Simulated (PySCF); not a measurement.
# AlMgHClF: single-point calculation

System: AlMgHClF.
Method: RKS r2SCAN-D4/def2-TZVPP, density fitting (PySCF 2.14.0).

The geometry comes from this level: PBE0-D4/def2-TZVP.

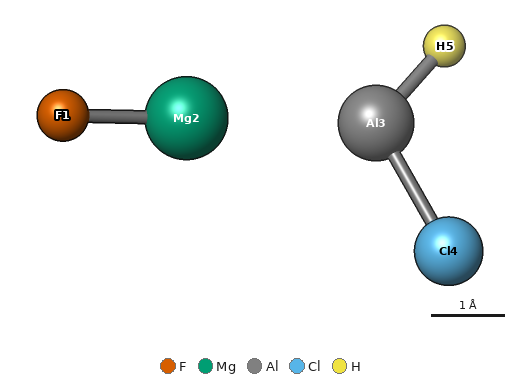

**Figure 1.** The input geometry (ball-and-stick view, seen at an oblique angle; atoms are numbered from 1 in the order of the input). Sticks mark near contacts.

### The input
```python
import json, numpy as np
from pyscf import gto, scf, dft, mp, cc
EV, BOHR = 27.211386245988, 0.529177210903
mol = gto.M(atom="""
F -0.377005 -2.493858 1.968420
Mg -0.072742 -1.123265 0.912405
Al 0.384603 0.980074 -0.711245
Cl -1.291899 1.653310 -1.819597
H 1.704360 1.820023 -0.992440
""", basis="def2-tzvpp", charge=0, spin=0, max_memory=4335, verbose=0)
def mean_field(mol, dm=None):
    mf = dft.RKS(mol, xc="r2scan").density_fit()
    mf.conv_tol = 1e-9; mf.grids.level = 4
    mf.kernel(dm0=dm)
    if not mf.converged: mf = mf.newton().run(mf.mo_coeff, mf.mo_occ)
    assert mf.converged
    return mf
def d4(mol):
    from pyscf.dispersion.dftd4 import DFTD4Dispersion
    real = gto.M(atom=[(mol.atom_pure_symbol(i), mol.atom_coord(i)) for i in range(5)], unit='B', charge=mol.charge, spin=None, basis='def2-svp', verbose=0)
    r = DFTD4Dispersion(real, xc="r2scan", atm=True).get_dispersion(grad=True); return r["energy"], r["gradient"]
def energy_and_gradient(mol, dm=None):
    mf = mean_field(mol, dm); e, g = d4(mol)
    return mf, (mf.e_tot + e) * EV, (mf.nuc_grad_method().kernel()[:5] + g) * EV / BOHR
out = {}
mf = mean_field(mol); e = d4(mol)[0]
out.update(energy=(mf.e_tot + e) * EV, converged=True, dispersion=e * EV)
out['s2'] = mf.spin_square()[0]; out['nelec'] = mol.nelec
print(f"Total energy {out['energy']:.6f} eV, <S^2> {out['s2']:.4f}")
json.dump(out, open("out.json", "w"), default=float)
```

Hardware: 2 threads of Intel Xeon @ 2.60GHz, 23 GiB of memory available, shared host.

Run as:
```bash
OMP_NUM_THREADS=2 python run.py
```

### What the program printed
```
Total energy -27299.090372 eV, <S^2> 0.0000
```

### Results in brief

| quantity | value |
| --- | --- |
| outcome | converged |
| total energy | −27299.0904 eV |
| dispersion energy | −0.0192 eV |
| wall time | 15 s (CPU time 27 s) |
| peak memory | 0.62 GiB |
